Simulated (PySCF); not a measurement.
**CH6O2SSi, SMILES `CO[SiH](O)S`: what the electrons do**

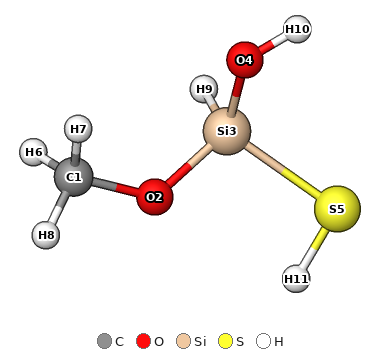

The molecule, with its atoms numbered as below. No frequency check shows the geometry to be a minimum.

Coordinates in Å:

```
C1      -2.4427   -0.6012    0.1403
O2      -1.0517   -0.7521    0.1097
Si3      0.0297    0.3207   -0.4105
O4      -0.2006    1.7463    0.3244
S5       1.9152   -0.5152    0.1499
H6      -2.8456   -0.6078   -0.8744
H7      -2.7169    0.3372    0.6230
H8      -2.8556   -1.4387    0.7022
H9      -0.0201    0.5052   -1.8544
H10      0.4948    2.3921    0.4070
H11      1.5600   -1.7808    0.0308
```

## 1. Excited states

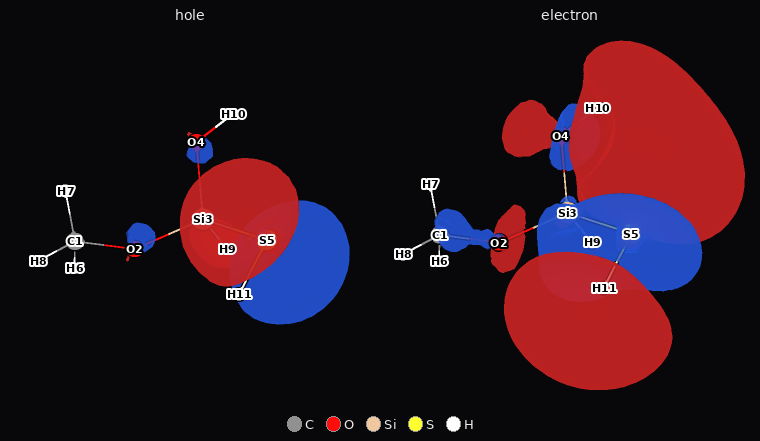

Leading natural transition orbital pair of T₁ (TDA triplet states); the surfaces enclose about 85 % of each orbital's density.

PySCF calculation, PBE0/def2-SVPD, gas phase; geometry: GFN2-xTB.

Question: Give its energy and the atoms that hole and electron lie on.

Answer: 5.56 eV (223 nm), spin-forbidden from the singlet ground state; the leading pair carries 100 %; hole on S5 (83 %) and Si3 (8 %), electron on S5 (40 %), H11 (23 %) and Si3 (16 %); their centroids lie 0.5 Å apart. In canonical orbitals it is mainly HOMO → LUMO (80 %). The HOMO–LUMO gap is 7.33 eV.

## 2. In an electric field

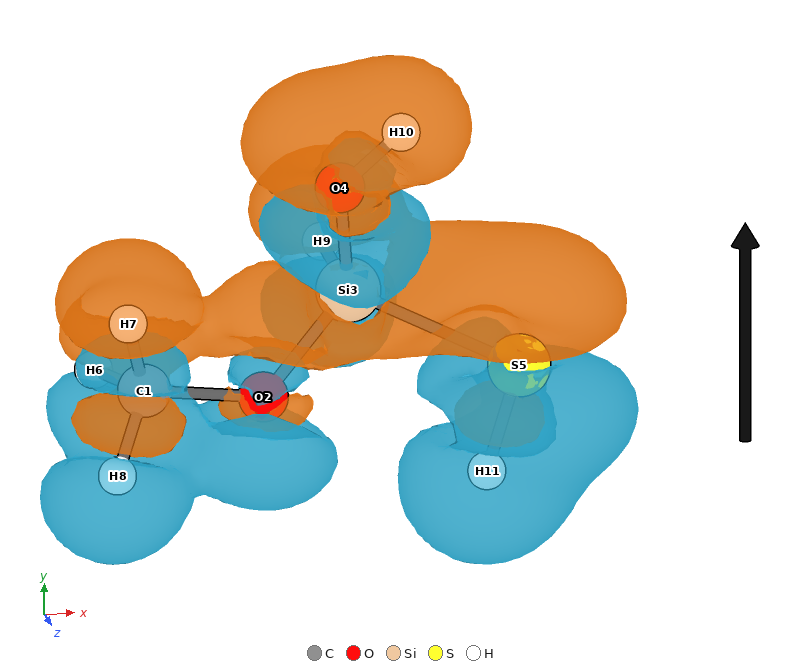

Change of the electron density in a uniform field of 0.41 V/Å along +y (arrow), surfaces at ±0.002 e/Å³ (light blue: gain, orange: loss).

PySCF calculation, TPSSh/def2-TZVP, gas phase; geometry: GFN2-xTB. A basis without diffuse functions makes polarisabilities too small.

Question: What dipole is induced, and what polarisability does it imply?

Answer: The induced dipole is 1.19 D (along the field); α along this axis, from the fields in both directions, is 58 bohr³ (8.7 Å³).

Question: Which atoms gain and lose the most charge?

Answer: Electrons gather most on H11 (Hirshfeld charge changes by −0.020 e) and leave H10 most (+0.013 e); 0.121 electrons are displaced in all.

## 3. Removing or adding an electron

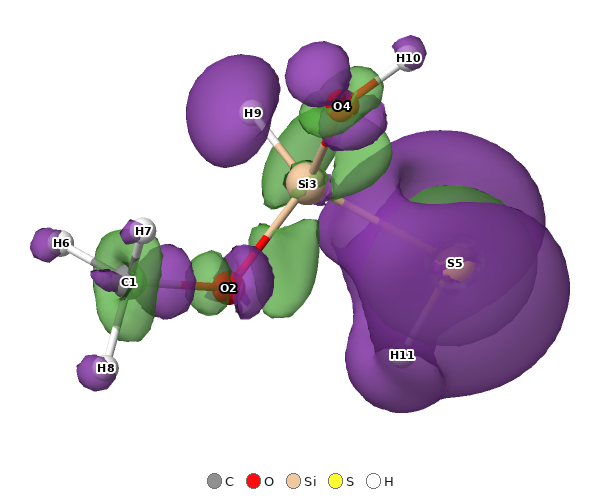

Fukui function f⁻ = ρ(N) − ρ(N−1) at fixed geometry, surfaces at ±0.02 e/Å³ (purple positive, green negative).

Level of theory: ωB97X/def2-SVPD (PySCF), at a geometry from GFN2-xTB.

Question: Which atoms respond most to the removal of an electron?

Answer: f⁻ (Hirshfeld-condensed) is largest on S5 (0.62); the vertical ionisation energy is 9.84 eV (the stability of the cation's solution wasn't checked). Condensed values hint at sites of electrophilic attack but needn't mark the atom that reacts. Orbital relaxation makes it negative in places (0.26 e in all).

## 4. Localised orbitals

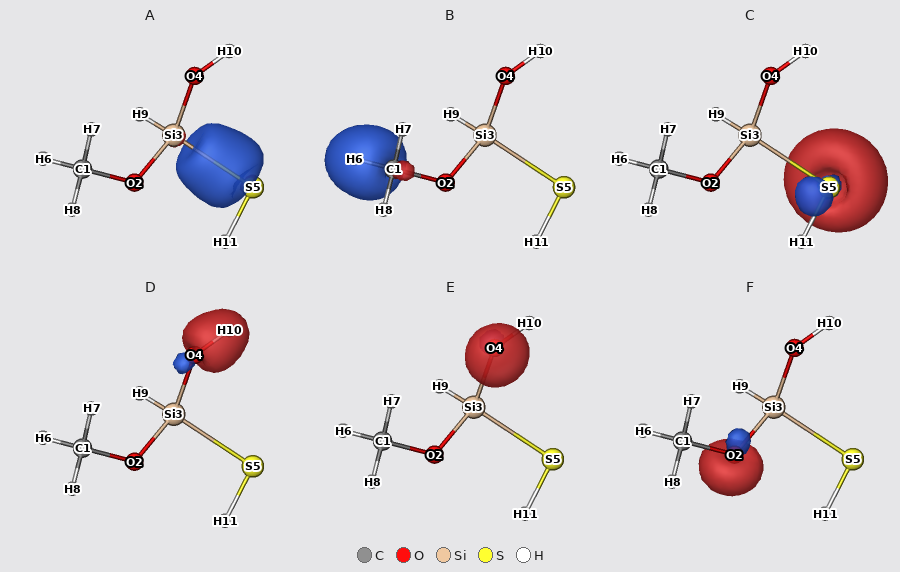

Foster–Boys orbitals, occupied; each surface holds about 70 % of the orbital's density. Energies are diagonal elements of the Fock matrix.

Level of theory: B3LYP/def2-SVPD (PySCF), at a geometry from GFN2-xTB.

Question: Identify each orbital.

Answer: By panel:
- A: σ bond S5–Si3 (S5 66 %, Si3 33 %; −13.2 eV)
- B: σ bond C1–H6 (C1 55 %, H6 45 %; −13.5 eV)
- C: lone pair on S5 (sp2.1-type) (S5 97 %; −10.2 eV)
- D: σ bond O4–H10 (O4 67 %, H10 32 %; −19.9 eV)
- E: lone pair on O4 (sp2.8-type) (O4 95 %, Si3 4 %; −13.2 eV)
- F: lone pair on O2 (sp2.8-type) (O2 93 %, Si3 5 %; −13.2 eV)

Question: How do all the valence pairs divide up?

Answer: 16 pairs: 10 σ bonds and 6 lone pairs.

Run times: 4 timed runs behind this (inputs of 11 atoms) needed 12 s to 2.2 min of wall time each, on one thread of Intel Xeon 6975P-C (Granite Rapids). The hosts were shared with other jobs, which can slow a run.
